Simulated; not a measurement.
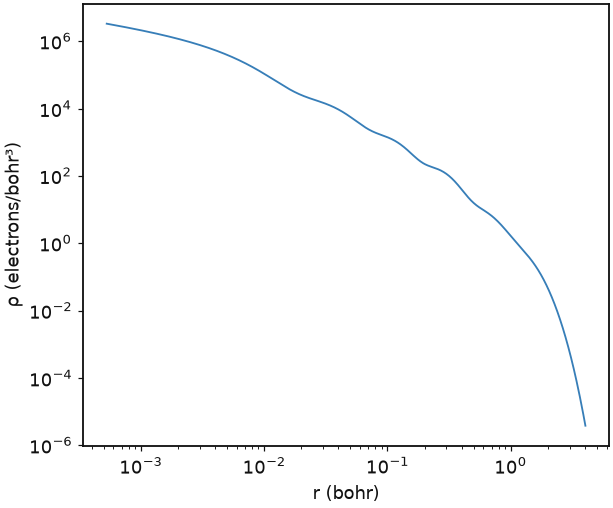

Am⁸⁺ (Z = 95, 87 electrons); electrons: [Xe] 4f14 5d10 5f3 6s2 6p4 (high spin). Computed with the in-house radial solver: scalar-relativistic Kohn-Sham, PBE, spin-polarised, spherical densities, point nucleus.

The plot shows the electron density ρ(r) on a logarithmic scale.

Question: What does the plot show?

Answer: The density falls from 3.3×10⁶ electrons/bohr³ at the inner end (r = 0.00053 bohr) to 0.001 at r = 2.88 bohr, a common measure of the size of an atom or ion. The steps in the slope mark the shells; the radial density has its minima at 0.016, 0.071 and 0.20 bohr.

Run time: the run behind this needed 0.52 s on one thread (processor not recorded).
